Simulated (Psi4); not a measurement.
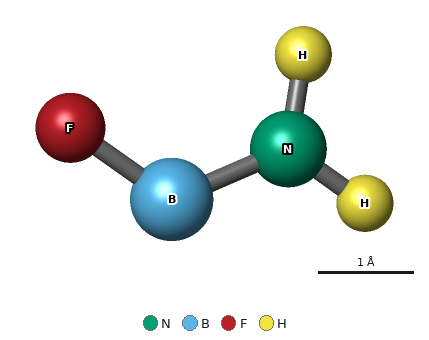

*The input geometry (ball-and-stick view, seen at a tilt).*

Bond lengths as drawn: B–F 1.32 Å, B–N 1.38 Å and H–N 1.00 to 1.01 Å.

# Property calculation of BNH$_{2}$F (part 1 of 2)

BNH$_{2}$F, multiplicity 2, SMILES N[B]F, computed with HSE06/6-31G*, UKS, dispersion D3(BJ), ddCOSMO solvent cyclohexane (Psi4 1.11).

The geometry comes from this level: PBE0-D4/def2-TZVP.

**The input (input.inp)**
```
memory 1.6 GB

molecule mol {
  0 2
  N
  B 1 1.384199
  F 2 1.324059 1 122.59094
  H 1 1.003467 2 122.45743 3 179.99105
  H 1 1.010251 4 114.6999 2 179.99318
  symmetry c1
}

set reference uks
set scf_type pk
set diis_max_vecs 5
set ddx true
set ddx_model cosmo
set ddx_solvent cyclohexane
set ddx_radii_set uff

e_tot, wfn = energy("hse06-d3(bj)/6-31G*", return_wfn=True)
oeprop(wfn, "MBIS_CHARGES", "LOWDIN_CHARGES", "QUADRUPOLE", "MAYER_INDICES", "ESP_AT_NUCLEI", title="HSE06-D3(BJ)")
```

Run on 1 thread of Intel Xeon @ 2.50GHz (Skylake/Cascade Lake), 96 GiB of memory available, shared host.

Launched with:
```bash
psi4 input.inp input.out -n 1
```

**What the program printed**
```
Psi4 1.11 release

  PCM or DDX continuum solvation does not make use of molecular symmetry: further calculations in C1 point group.

   => Loading Basis Set <=

    Name: 6-31G*
    Role: ORBITAL
    Keyword: BASIS

   => HSE06-D3(BJ): Empirical Dispersion <=

        s6 =       1.000000
        s8 =       2.310000
        a1 =       0.383000
        a2 =       5.685000

         ---------------------------------------------------------
                                   SCF
                              UKS Reference
                        1 Threads,   1525 MiB Core
         ---------------------------------------------------------

  ==> Geometry <==

    Molecular point group: c1
    Full point group: C1

    Geometry (in Angstrom), charge = 0, multiplicity = 2:

       Center              X                  Y                   Z               Mass
    ------------   -----------------  -----------------  -----------------  -----------------
         N            0.000002385158     0.460520466790    -1.173046449516    14.003074004430
         B            0.000002385158     0.460520466790     0.211152550484    11.009305360000
         F            0.000002385158    -0.655048999629     0.924340464763    18.998403162730
         H           -0.000129877755     1.307236297275    -1.711579925729     1.007825032230
         H            0.000025720107    -0.388254989758    -1.720939967289     1.007825032230

  Running in c1 symmetry.

  Rotational constants: A =      3.39779  B =      0.32233  C =      0.29441 [cm^-1]
  Rotational constants: A = 101863.22044  B =   9663.33464  C =   8826.04494 [MHz]
  Nuclear repulsion =   58.822805941058760

  Charge       = 0
  Multiplicity = 2
  Electrons    = 23
  Nalpha       = 12
  Nbeta        = 11

  ==> Algorithm <==

  SCF Algorithm Type is PK.
  DIIS enabled.
  MOM disabled.
  Fractional occupation disabled.
  Guess Type is SAD.
  Energy threshold   = 1.00e-06
  Density threshold  = 1.00e-06
  Integral threshold = 1.00e-12

  ==> Primary Basis <==

  Basis Set: 6-31G*
    Blend: 6-31G*
    Number of shells: 22
    Number of basis functions: 49
    Number of Cartesian functions: 49
    Spherical Harmonics?: false
    Max angular momentum: 2

  ==> DFT Potential <==

   => LibXC <=

    Version 7.1.2

   => Composite Functional: HSE06-D3BJ2B <=

    HSE06-d3bj2b Hyb-GGA Exchange-Correlation Functional

    Deriv               =              1
    GGA                 =           TRUE
    Meta                =          FALSE

    Exchange Hybrid     =           TRUE
    MP2 Hybrid          =          FALSE

   => Exchange Functionals <=

    1.0000   short-range part of the PBE (default w=0 gives PBEh) [omega = 0.1100]
    -0.2500   short-range part of the PBE (default w=0 gives PBEh) [omega = 0.1100]

   => Exact (HF) Exchange <=

    -0.2500            HF,LR [omega = 0.1100]
    0.2500               HF

   => Correlation Functionals <=

    1.0000   Perdew, Burke & Ernzerhof

   => LibXC Density Thresholds  <==

    XC_HYB_GGA_XC_HSE06:  1.00E-15

   => Molecular Quadrature <=

    Radial Scheme          =       TREUTLER
    Pruning Scheme         =           NONE
    Nuclear Scheme         =       TREUTLER

    Blocking Scheme        =         OCTREE
    BS radius alpha        =              1
    Pruning alpha          =              1
    Radial Points          =             75
    Spherical Points       =            302
    Total Points           =         108160
    Total Blocks           =            861
    Max Points             =            256
    Max Functions          =             49
    Weights Tolerance      =       1.00E-15

  +----------------------------------------------------------------+
  |                                                                |
  |                        888      888 Y8b    d8Y                 |
  |                        888      888  Y8b  d8Y                  |
  |                        888      888   Y8888Y                   |
  |                    .d88888  .d88888    Y88Y                    |
  |                   d88  888 d88  888    d88b                    |
  |                   888  888 888  888   d8888b                   |
  |                   Y88b 888 Y88b 888  d8Y  Y8b                  |
  |                     Y88888   Y88888 d8Y    Y8b                 |
  |                                                                |
  |                              |
  |                         Version: 0.7.0                         |
  |                                                                |
  +----------------------------------------------------------------+
    enable_fmm              = True
    eta                     = 0.1
    fmm_local_lmax          = 6
    fmm_multipole_lmax      = 9
    incore                  = False
    jacobi_n_diis           = 20
    lmax                    = 9
    logfile                 =
    maxiter                 = 100
    n_lebedev               = 302
    n_proc                  = 1
    shift                   = -1.0
    solvent_kappa           = 0.0
    solvent_epsilon         = 2.0165
    solvent_epsilon_optical = 2.028
    tol                     = 1e-08

    DDX numerical integration setup:

    dft_block_scheme     = ATOMIC
    dft_nuclear_scheme   = BECKE
    dft_pruning_scheme   = ROBUST
    dft_radial_points    = 35
    dft_radial_scheme    = BECKE
    dft_spherical_points = 110

    Cavity sphere setup (in Angstrom):

    Charge       X            Y            Z          Radius
    ------   ----------   ----------   ----------   ----------
      7.00     0.000002     0.460520    -1.173046     2.013000
      5.00     0.000002     0.460520     0.211153     2.245650
      9.00     0.000002    -0.655049     0.924340     1.850200
      1.00    -0.000130     1.307236    -1.711580     1.587300
      1.00     0.000026    -0.388255    -1.720940     1.587300

    Cavity sphere setup (in Bohr):

    Charge       X            Y            Z          Radius
    ------   ----------   ----------   ----------   ----------
      7.00     0.000005     0.870258    -2.216737     3.804019
      5.00     0.000005     0.870258     0.399020     4.243663
      9.00     0.000005    -1.237863     1.746750     3.496371
      1.00    -0.000245     2.470319    -3.234417     2.999562
      1.00     0.000049    -0.733696    -3.252105     2.999562

  ==> Integral Setup <==

  Using in-core PK algorithm.
   Calculation information:
      Number of atoms:                   5
      Number of AO shells:              22
      Number of primitives:             53
      Number of atomic orbitals:        49
      Number of basis functions:        49

      Integral cutoff                 1.00e-12
      Number of threads:                 1

  Performing in-core PK
  Using 2252775 doubles for integral storage.
  We computed 31687 shell quartets total.
  Whereas there are 32131 unique shell quartets.

  Computing range-separated integrals for PK
  We computed 31687 wK shell quartets total.
  Whereas there are 32131 wK unique shell quartets.

  ==> DiskJK: Disk-Based J/K Matrices <==

    J tasked:                  Yes
    K tasked:                  Yes
    wK tasked:                 Yes
    Omega:               1.100E-01
    Memory [MiB]:             1001
    Schwarz Cutoff:          1E-12

  Cached 100.0% of DFT collocation blocks in 0.140 [GiB].

  Minimum eigenvalue in the overlap matrix is 5.5669952024E-03.
  Reciprocal condition number of the overlap matrix is 9.1102766832E-04.
    Using symmetric orthogonalization.

  ==> Pre-Iterations <==

  SCF Guess: Superposition of Atomic Densities via on-the-fly atomic UHF (no occupation information).

   -------------------------
    Irrep   Nso     Nmo
   -------------------------
     A         49      49
   -------------------------
    Total      49      49
   -------------------------

  ==> Iterations <==

                        Total Energy        Delta E     RMS |[F,P]|

   @UKS iter SAD:  -180.03030103333299   -1.80030e+02   0.00000e+00
   @UKS iter   1:  -180.29308700470744   -2.62786e-01   1.41429e-02 ADIIS/DIIS
   @UKS iter   2:  -180.09257787189952    2.00509e-01   1.88424e-02 ADIIS/DIIS
   @UKS iter   3:  -180.48333586592923   -3.90758e-01   1.89655e-03 ADIIS/DIIS
   @UKS iter   4:  -180.48711694032301   -3.78107e-03   7.73827e-04 ADIIS/DIIS
   @UKS iter   5:  -180.48747620098288   -3.59261e-04   2.94518e-04 ADIIS/DIIS
   @UKS iter   6:  -180.48755771151656   -8.15105e-05   2.38616e-05 DIIS
   @UKS iter   7:  -180.48755838044517   -6.68929e-07   4.08218e-06 DIIS
   @UKS iter   8:  -180.48755847501704   -9.45719e-08   1.75160e-06 DIIS
   @UKS iter   9:  -180.48755848750795   -1.24909e-08   1.80620e-06 DIIS
   @UKS iter  10:  -180.48755848904773   -1.53977e-09   2.19137e-07 DIIS
  Energy and wave function converged.

  ==> Post-Iterations <==

   Electrons on quadrature grid:
      Nalpha   =   12.0000012001 ; deviation = 1.200e-06
      Nbeta    =   11.0000015120 ; deviation = 1.512e-06
      Ntotal   =   23.0000027121 ; deviation = 2.712e-06

   @Spin Contamination Metric:   2.707063374E-03
   @S^2 Expected:                7.500000000E-01
   @S^2 Observed:                7.527070634E-01
   @S   Expected:                5.000000000E-01
   @S   Observed:                5.000000000E-01

    Orbital Energies [Eh]
    ---------------------

    Alpha Occupied:

       1A    -24.765080     2A    -14.383218     3A     -6.822576
       4A     -1.211298     5A     -0.880031     6A     -0.548472
       7A     -0.514826     8A     -0.489350     9A     -0.439566
      10A     -0.421772    11A     -0.287364    12A     -0.190842

    Alpha Virtual:

      13A      0.036823    14A      0.093746    15A      0.138551
      16A      0.188671    17A      0.277236    18A      0.422104
      19A      0.433037    20A      0.556149    21A      0.575504
      22A      0.726205    23A      0.745642    24A      0.841362
      25A      0.905150    26A      0.932329    27A      1.115567
      28A      1.162558    29A      1.172249    30A      1.201241
      31A      1.351799    32A      1.362810    33A      1.441186
      34A      1.620945    35A      1.680579    36A      1.733484
      37A      1.838447    38A      1.857320    39A      1.944652
      40A      2.163550    41A      2.193473    42A      2.324586
      43A      2.401137    44A      2.557490    45A      2.749162
      46A      3.183020    47A      3.444397    48A      3.834744
      49A      4.311239

    Beta Occupied:

       1A    -24.762326     2A    -14.382276     3A     -6.809147
       4A     -1.205112     5A     -0.876591     6A     -0.541171
       7A     -0.505013     8A     -0.478373     9A     -0.435925
      10A     -0.407707    11A     -0.287040

    Beta Virtual:
```

Timing: the Psi4 run behind this (5 atoms in its input) took 21 s of wall time on one thread of Intel Xeon Platinum 8259CL (Skylake/Cascade Lake). The machine was shared with other jobs.
